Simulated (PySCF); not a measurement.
Lr⁺: atomic calculation

System: Lr⁺, configuration 1s2 2s2 2p6 3s2 3p6 3d10 4s2 4p6 4d10 4f14 5s2 5p6 5d10 5f14 6s2 6p6 6d1 7s1, multiplicity 1.
Method: unrestricted r2SCAN, cc-pVDZ-X2C, spin-free X2C-1e, Gaussian nucleus (PySCF).

### Input file
```python
from pyscf import gto, scf, dft, mp, cc
import basis_set_exchange as bse
mol = gto.M(atom="Lr 0 0 0", charge=1, spin=0, symmetry="D2h",
            basis=gto.basis.parse(bse.get_basis("cc-pVDZ-X2C", elements=["Lr"], fmt="nwchem")),
            nucmod="G")
mf = dft.UKS(mol, xc="R2SCAN").sfx2c1e()
mf.irrep_nelec = {'Ag': (12, 13), 'B1g': (4, 3), 'B2g': (3, 3), 'B3g': (3, 3), 'Au': (2, 2), 'B1u': (9, 9), 'B2u': (9, 9), 'B3u': (9, 9)}
mf.kernel()
```

The script is an equivalent of what the driver set up; the driver started from orbitals of its own, so the log can be shorter than this script's would be, and it computed the properties (radii, ⟨L²⟩, response) afterwards. It held the occupations shell by shell, which the script's counts by irreducible representation don't always enforce.

Hardware: 1 CPU thread, shared host.

### The program's output (extracts)
```
damping factor = 0
level_shift factor = 0
DIIS = <class 'pyscf.scf.diis.CDIIS'>
diis_start_cycle = 1
diis_space = 10
diis_damp = 0
SCF conv_tol = 1e-09
SCF conv_tol_grad = None
number electrons alpha = 51  beta = 51
XC functionals = R2SCAN
    J. W. Furness, A. D. Kaplan, J. Ning, J. P. Perdew, and J. Sun.,  J. Phys. Chem. Lett. 11, 8208-8215 (2020)
    J. W. Furness, A. D. Kaplan, J. Ning, J. P. Perdew, and J. Sun.,  J. Phys. Chem. Lett. 11, 9248-9248 (2020)
    J. W. Furness, A. D. Kaplan, J. Ning, J. P. Perdew, and J. Sun.,  J. Phys. Chem. Lett. 11, 8208-8215 (2020)
    J. W. Furness, A. D. Kaplan, J. Ning, J. P. Perdew, and J. Sun.,  J. Phys. Chem. Lett. 11, 9248-9248 (2020)
cycle= 1 E= -37532.6440362367  delta_E= -0.0174  |g|= 0.21  |ddm|= 0.36
cycle= 2 E= -37532.6341478239  delta_E= 0.00989  |g|= 0.365  |ddm|= 0.219
cycle= 3 E= -37532.6491324938  delta_E= -0.015  |g|= 0.00609  |ddm|= 0.0876
cycle= 4 E= -37532.6491651382  delta_E= -3.26e-05  |g|= 0.00151  |ddm|= 0.0261
cycle= 5 E= -37532.6491710199  delta_E= -5.88e-06  |g|= 0.000637  |ddm|= 0.0141
cycle= 6 E= -37532.6491712177  delta_E= -1.98e-07  |g|= 6.04e-05  |ddm|= 0.00185
cycle= 7 E= -37532.64917122  delta_E= -2.28e-09  |g|= 1.18e-05  |ddm|= 0.000488
cycle= 8 E= -37532.6491712201  delta_E= -1.16e-10  |g|= 1.72e-06  |ddm|= 0.000134
converged SCF energy = -37532.6491712201  <S^2> = 1.0015716  2S+1 = 2.2374732
```

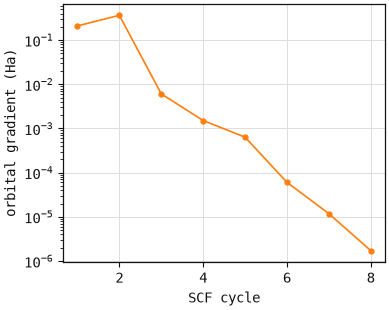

Figure 1. Convergence: orbital gradient against the SCF cycle. The residual falls almost steadily, with no more than small rises or pauses. It goes from 0.21 to 1.7×10⁻⁶ in 8 steps.

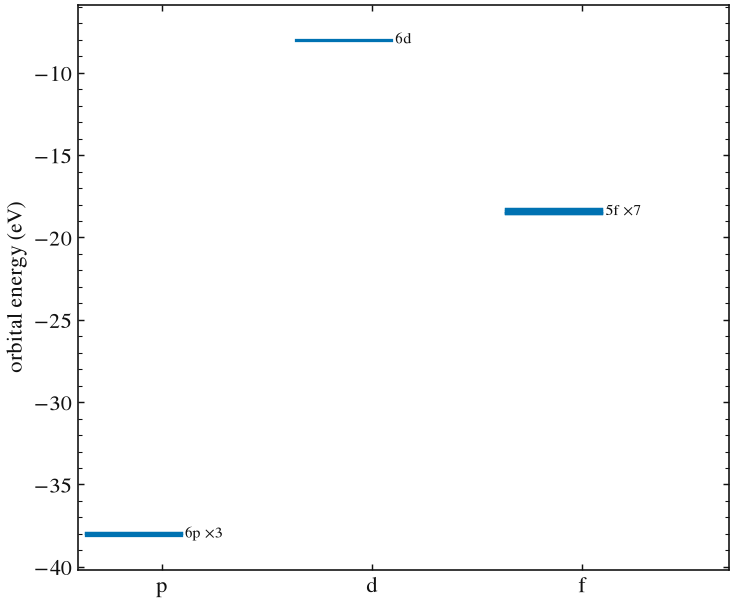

Figure 2. Orbital energies of the mean field, from the top down to −38.1 eV, by angular momentum; ×n counts the orbitals under one label. Empty levels that the record names by l alone aren't drawn. The highest filled orbital is 6d at −7.98 eV, the lowest empty one s at −10.3 eV.

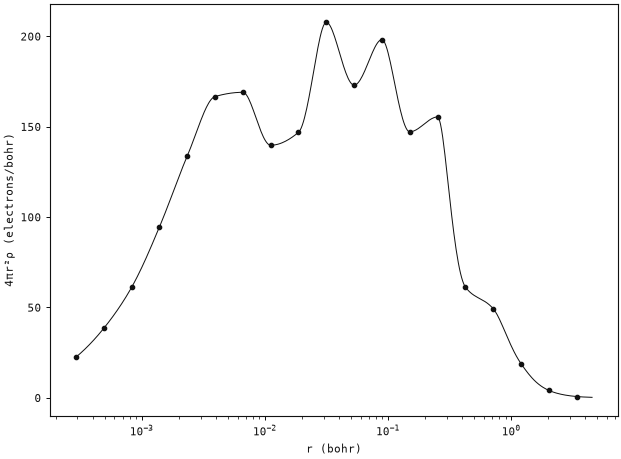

Figure 3. Spherically averaged radial density 4πr²ρ of the mean field; markers are the stored points, which are sparse, and the line is a monotone interpolation between them. The largest stored value is 208 electrons/bohr at r = 0.032 bohr. Root-mean-square radii of the shells: 5d 0.750, 5f 1.09, 6s 1.25, 6p 1.59, 6d 2.97, 7s 3.48 bohr.

### Results in brief

| quantity | value |
| --- | --- |
| outcome | converged |
| total energy | −37532.6492 hartree |
| ⟨S²⟩ | 1.002 |
| ⟨L²⟩ | 6.16 |
| SCF iterations | 8 |
| CPU time | 15 s (integrals apart) |

### Notes

The driver held the occupations shell by shell, and empty s levels lie below the filled 6d. The script shown fixes the counts by irreducible representation only, so by itself it can fall to another configuration. Radii and densities are those of the two-component orbitals, without the picture-change correction, so the innermost s shells come out slightly too small (about 1 % for 1s near Z = 40, more for heavier atoms). This is not the ground configuration of the species. ⟨S²⟩ is 1.00 where a pure state of this multiplicity has 0.00, so the determinant is spin-contaminated.
